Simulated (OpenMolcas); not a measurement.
# S12h/def2-TZVP (Cholesky decomposition, core potential) run of C2H2F3I (1,1,1-trifluoro-2-iodoethane)

What is the vertical singlet–triplet gap of C2H2F3I (1,1,1-trifluoro-2-iodoethane) at S12h/def2-TZVP (Cholesky decomposition, core potential)? 

Program for the calculation: OpenMolcas 26.06.

## Step 1: Starting point

C2H2F3I has 8 atoms, charge 0, and is taken as a singlet. SMILES: `FC(F)(F)CI`. The shape is that of a GFN2-xTB optimisation.

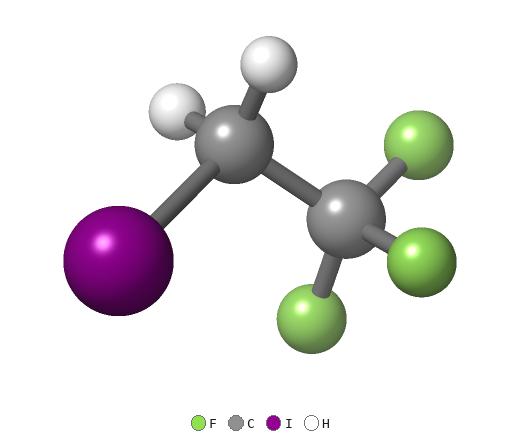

Viewed from a chosen angle; fluorine green, carbon grey, iodine purple, hydrogen white.

## Step 2: A single-point energy at S12h/def2-TZVP (Cholesky decomposition, core potential)

job.input

```
* C2H2F3I Kohn-Sham DFT
>>> EXPORT MOLCAS_PRINT=2
&GATEWAY
BasLib=$CurrDir
Coord
8
bohr
F     -1.18905347    -1.94044637     2.35159409
C      0.45292956    -1.23533286     0.56996030
F      2.66545870    -0.82397728     1.71220525
F      0.78223323    -3.24369600    -0.95083460
C     -0.44911231     1.00990744    -0.94429614
I     -0.97912380     4.20972399     1.45357734
H     -2.24684657     0.54713240    -1.82934937
H      0.96355245     1.47668869    -2.36287575
Basis=def2-TZVP
Group=NoSym
&SEWARD
Low
&SCF
KSDFT=S12H
PrOrbitals=1 1
```

The basis set def2-TZVP is read from a file made from the Basis Set Exchange's data (not shown).

Run with:

```console
$ export MOLCAS_MEM=1860
$ pymolcas job.input > job.log
```

What it wrote:

```text
--- Start Module: gateway ---
[...]
--- Stop Module: gateway /rc=_RC_ALL_IS_WELL_ ---
--- Start Module: seward ---
[...]
      Basis functions          217
--- Stop Module: seward /rc=_RC_ALL_IS_WELL_ ---
[...]
--- Start Module: scf ---
[...]
       Convergence after  13 Iterations
[...]
::    Total KS-DFT energy                            -674.9058463776
[...]
      Total spin, S                                     0.0000000000
[...]
      Total electronic charge=   66.000000
      Total            charge=   -0.000000
[...]
      Dipole Moment (debye):
      Origin of the operator (angstrom)=   -0.2082    1.0573    0.5921
                   X= -5.0145E-01               Y=  8.3455E-01               Z= -1.5595E+00           Total=  1.8385E+00
      Quadrupole Moment (debye*angstrom):
[...]
--- Stop Module: scf /rc=_RC_ALL_IS_WELL_ ---
[...]
```

Run time: 62 s. Hardware: 1 thread of Arm Neoverse V2, shared host; peak memory 0.22 GiB.

## Step 3: The triplet, same level

Edit job.input of step 2 so:

```diff
@@ -20,2 +20,4 @@
 &SCF
+UHF
+Spin=3
 KSDFT=S12H
```

The basis set def2-TZVP is read from a file made from the Basis Set Exchange's data (not shown).

Run with:

```console
$ export MOLCAS_MEM=1860
$ pymolcas job.input > job.log
```

What it wrote:

```text
--- Start Module: gateway ---
[...]
--- Stop Module: gateway /rc=_RC_ALL_IS_WELL_ ---
--- Start Module: seward ---
[...]
      Basis functions          217
--- Stop Module: seward /rc=_RC_ALL_IS_WELL_ ---
[...]
--- Start Module: scf ---
[...]
       Convergence after  19 Iterations
[...]
::    Total KS-DFT energy                            -674.7510910436
[...]
      Total spin, S                                     1.0019639391
[...]
      Total electronic charge=   66.000000
      Total            charge=   -0.000000
[...]
      Dipole Moment (debye):
      Origin of the operator (angstrom)=   -0.2082    1.0573    0.5921
                   X= -6.9850E-01               Y=  1.7567E+00               Z= -1.1378E+00           Total=  2.2065E+00
      Quadrupole Moment (debye*angstrom):
[...]
--- Stop Module: scf /rc=_RC_ALL_IS_WELL_ ---
[...]
```

Wall time 2.2 min (1 thread of Arm Neoverse V2, shared host); peak memory 0.22 GiB.

## Step 4: What came out

Level: S12h/def2-TZVP (Cholesky decomposition, core potential).

| quantity | value |
| --- | --- |
| singlet: total energy | -674.90585 Eh |
| singlet: dipole moment | 1.84 D |
| singlet: HOMO energy | -7.77 eV |
| singlet: LUMO energy | -1.40 eV |
| singlet: HOMO–LUMO gap | 6.37 eV |
| triplet: total energy | -674.75109 Eh |
| triplet: dipole moment | 2.21 D |
| triplet: HOMO energy (highest over α and β) | -3.79 eV |
| triplet: ⟨S²⟩ | 2.006 |
| vertical energy of the triplet above the singlet | 4.211 eV |

In words: At this shape the triplet lies 4.21 eV (406 kJ/mol) above the singlet. Mulliken charges (singlet) run from -0.25 on C5 to +0.47 on C2; they depend strongly on the basis.
